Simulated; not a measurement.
CH$_{3}$BOSe: several calculations on one system

## 1. Relaxation

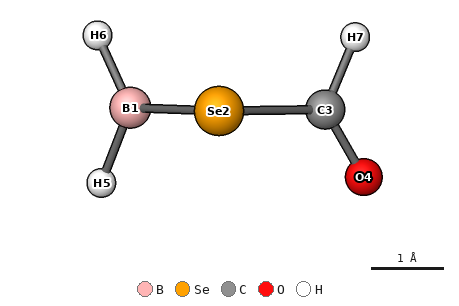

Starting structure of CH₃BOSe. The picture is a ball-and-stick view, seen face on.

The run was meant to prepare an end point of a later path (torsion) calculation, from a guessed geometry; whether the relaxed structure still is that end point isn't judged here.

These are results of RKS PBE0/def2-SVP, not measurements.

Input
```yaml
crystal:
  periodic: [false, false, false]
  atoms:
    - { symbol: B, position_ang: [-0.5296, 1.2216, 0.1723] }
    - { symbol: Se, position_ang: [0.004, -0.209, 1.3997] }
    - { symbol: C, position_ang: [0.556, -1.2656, -0.1029] }
    - { symbol: O, position_ang: [-0.1048, -2.0467, -0.6158] }
    - { symbol: H, position_ang: [-1.6749, 1.2642, -0.29] }
    - { symbol: H, position_ang: [0.1822, 2.1317, -0.1491] }
    - { symbol: H, position_ang: [1.6282, -1.1641, -0.4599] }
basis:
  gaussian: { orbitals: def2-SVP }
hamiltonian:
  xc: pbe0
relax:
  f_tol: 0.015
  max_steps: 40
output:
  orbitals: {}
```

Run as
```bash
dft run input.yaml --threads 1 --pin off --max-ram 2048MiB --backend cpu --events-out ev --progress --plain --runs-dir out
```

Question: Where does the relaxation end?

Answer: The atom that moves furthest after the best rigid fit is H5 (1.21 Å). Largest moves by element: H 1.21 Å, Se 1.18 Å, O 1.18 Å, C 0.10 Å, B 0.10 Å. Near-neighbour distances that change, for instance: B1–Se2 1.959 → 1.900 Å, Se2–C3 1.918 → 1.965 Å, C3–O4 1.144 → 1.185 Å, B1–H5 1.236 → 1.203 Å. Among the angles between lasting bonds that change: H5–B1–H6 115.1° → 122.9°, B1–Se2–C3 89.4° → 97.1°, O4–C3–H7 117.8° → 125.2°. Among other motions, groups turn about B1–Se2 by about 90°, Se2–C3 by about 85°. Over 16 accepted moves (20 points after the start) the energy falls by 31.4 kcal/mol. Largest force component: 3.7 eV/Å at the start, 0.0084 eV/Å at the end. The line search rejected the trial steps at points 2, 11, 16, 18 of the run, counted from 0.

Final geometry:

```xyz
7

B    -0.6121    1.2685    0.1552
Se   -0.9414   -0.5059    0.7500
C     0.5987   -1.3467   -0.1347
O     0.8384   -2.5055   -0.0725
H    -1.3756    2.1326    0.4965
H     0.3474    1.4814   -0.5455
H     1.2056   -0.5924   -0.6946
```

The end point in the same view:

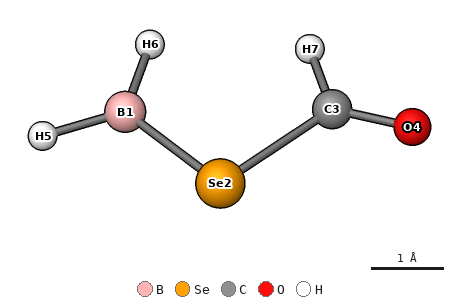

## 2. Relaxation

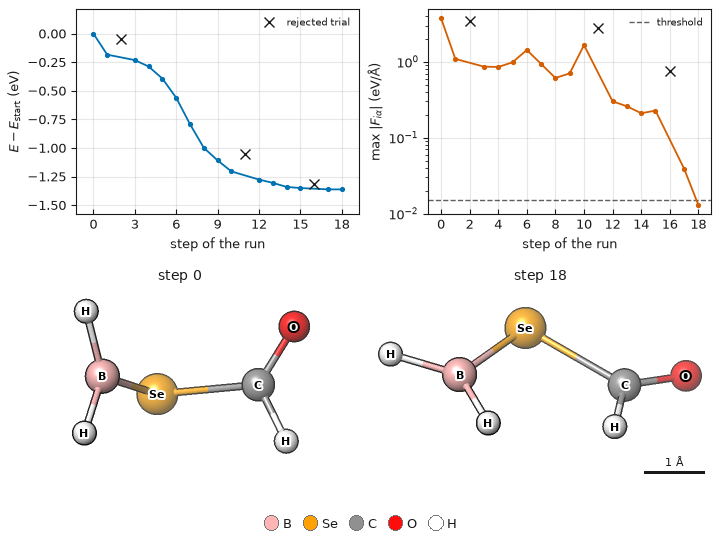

First and last geometry of a relaxation of CH3BOSe, with the history of the run. The picture is a ball-and-stick view, seen at a tilt.

The run was meant to prepare an end point of a later path (torsion) calculation, from a guessed geometry; whether the relaxed structure still is that end point isn't judged here.

Computed with RKS PBE0/def2-SVP.

Input
```yaml
crystal:
  periodic: [false, false, false]
  atoms:
    - { symbol: B, position_ang: [-0.5296, 1.2216, 0.1723] }
    - { symbol: Se, position_ang: [0.004, -0.209, 1.3997] }
    - { symbol: C, position_ang: [-0.55861, 0.87606, 2.87788] }
    - { symbol: O, position_ang: [0.13981, 1.55629, 3.47733] }
    - { symbol: H, position_ang: [-1.6749, 1.2642, -0.29] }
    - { symbol: H, position_ang: [0.1822, 2.1317, -0.1491] }
    - { symbol: H, position_ang: [-1.63395, 0.78295, 3.22768] }
basis:
  gaussian: { orbitals: def2-SVP }
hamiltonian:
  xc: pbe0
relax:
  f_tol: 0.015
  max_steps: 40
```

Launched with:
```bash
dft run input.yaml --threads 1 --pin off --max-ram 2048MiB --backend cpu --events-out ev --progress --plain --runs-dir out
```

**What do the curves and the structures tell?**

It converged. The atom that moves furthest after the best rigid fit is H6 (1.22 Å). Largest moves by element: H 1.22 Å, Se 1.19 Å, O 1.18 Å, C 0.10 Å, B 0.08 Å. Some distances before and after: B1–Se2 1.959 → 1.900 Å, Se2–C3 1.918 → 1.965 Å, C3–O4 1.144 → 1.185 Å, B1–H5 1.236 → 1.207 Å. Among the angles between lasting bonds that change: H5–B1–H6 115.1° → 122.8°, B1–Se2–C3 89.4° → 97.0°, O4–C3–H7 117.8° → 125.2°. Among other motions, groups turn about B1–Se2 by about 90°, Se2–C3 by about 85°. Over 15 accepted moves (18 points after the start) the energy falls by 1.362 eV. The largest force component goes from 3.8 to 0.013 eV/Å. The line search rejected the trial steps at points 2, 11, 16 of the run, counted from 0. The run took 66 s on 1 thread of Intel(R) Xeon(R) 6975P-C (Granite Rapids), with other jobs on the host, peak memory 0.27 GiB.

## 3. Path

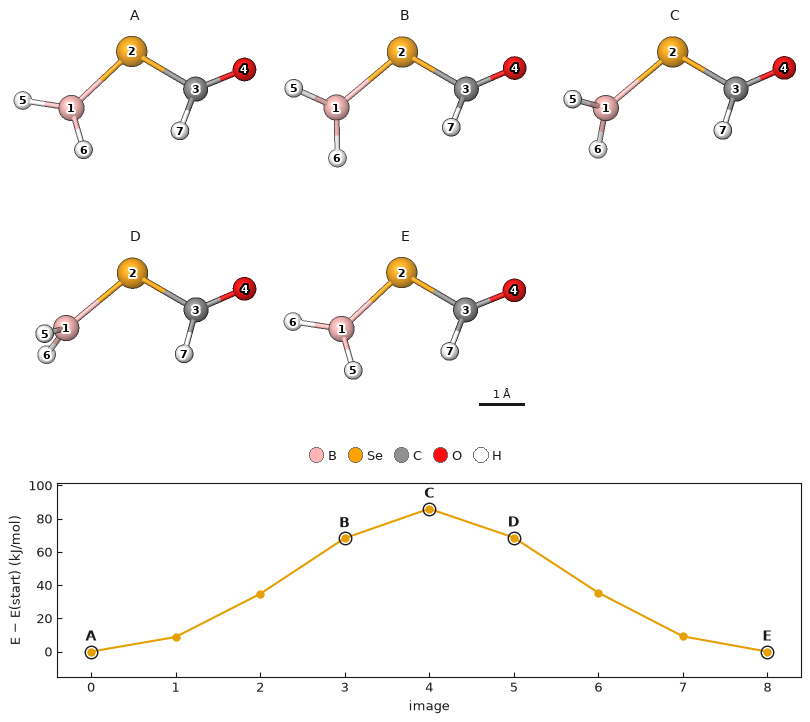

NEB run on CH₃BOSe. Images are numbered from 0 (start) to 8 (end). Frames A to E are images 0, 3, 4, 5, 8. The picture is a ball-and-stick view, seen at a tilt.

These are results of an electronic-structure code, RKS PBE0/def2-SVP, not measurements. Settings: 7 movable images; climbing image; force threshold 0.05 eV/Å; iteration limit 48; starting path by image-dependent pair potential.

Read off the barrier and say what moves.

Answer. The motion is a rotation about the B1–Se2 bond by about 180°. No bond forms or breaks between the ends. Bond angles that change up to the highest image, for instance: B1–Se2–C3 97.1° → 100.9°, Se2–C3–H7 111.2° → 114.7°. The barrier is about 86.0 kJ/mol in both directions, with image 4 at the top; the ends have the same energy. The band converged in 12 iterations. The largest component of the band force went from 1.7 to 0.034 eV/Å. The climbing image converged on the top of the path. Its vibrational analysis gives one imaginary mode (540i cm⁻¹), as a transition state must have.
